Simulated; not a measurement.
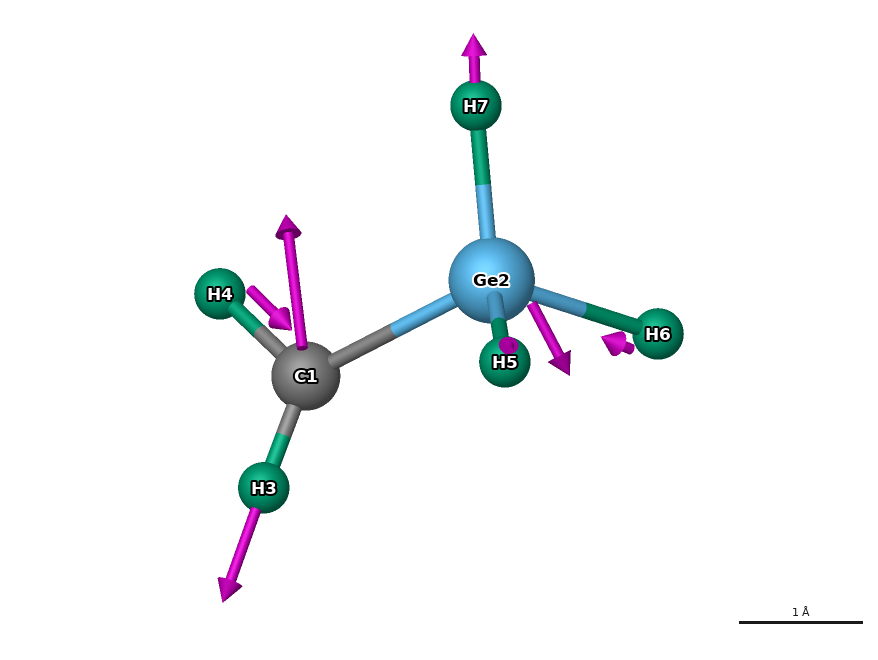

Arrows show the forces on the atoms, 0.2 Å of arrow for 1 eV/Å; forces under a tenth of the largest aren't drawn. The species is neutral and a spin doublet. Level of theory: r2SCAN-D4/def2-TZVPP.

> On which atom is the force largest, and how large is it?

On C1: 6.09 eV/Å.

> Which bond do the forces act along most?

C1–H3, now 0.992 Å: the forces push its atoms apart, so a first step downhill lengthens it.

List the force components in the frame of the picture (x right, y up, z towards the viewer), in eV/Å.

```json
{"atom": "C1", "Fx": "−0.67", "Fy": "5.47", "Fz": "−2.59"}
{"atom": "Ge2", "Fx": "1.56", "Fy": "−2.96", "Fz": "−0.09"}
{"atom": "H3", "Fx": "−1.37", "Fy": "−3.83", "Fz": "0.74"}
{"atom": "H4", "Fx": "1.70", "Fy": "−1.67", "Fz": "1.65"}
{"atom": "H5", "Fx": "0.10", "Fy": "0.46", "Fz": "−0.74"}
{"atom": "H6", "Fx": "−1.24", "Fy": "0.52", "Fz": "0.93"}
{"atom": "H7", "Fx": "−0.08", "Fy": "2.02", "Fz": "0.10"}
```

The r2SCAN-D4/def2-TZVPP run behind this (7 atoms in its input) took 2.5 s of wall time on 4 threads (processor not recorded). The program was a development build.
